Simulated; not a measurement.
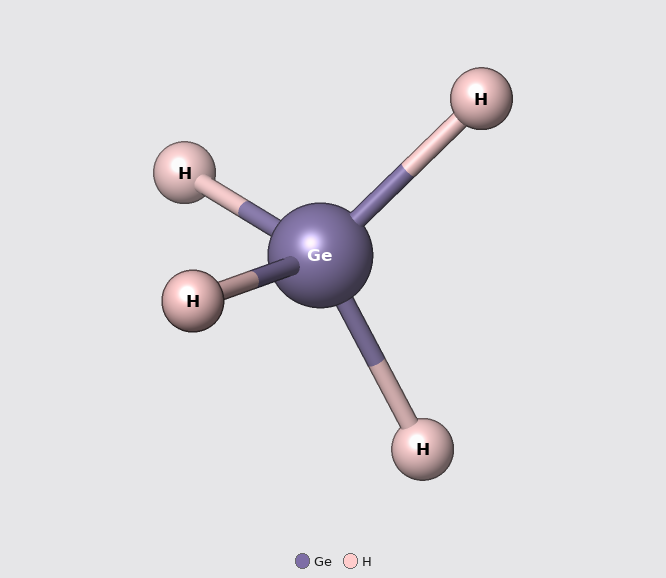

The geometry was computed by an optimisation with PBE0-D4/def2-TZVP. No frequency run is at hand to confirm it as a minimum. Properties computed with RHF-CCSD(T), frozen core with filled d shells/def2-TZVPPD.

Question: Estimate the T1 diagnostic.

Answer: 0.010.

Cost: the run behind this (5 atoms in its input) took 3.7 s of wall time on 2 threads (processor not recorded). The program was a development build.
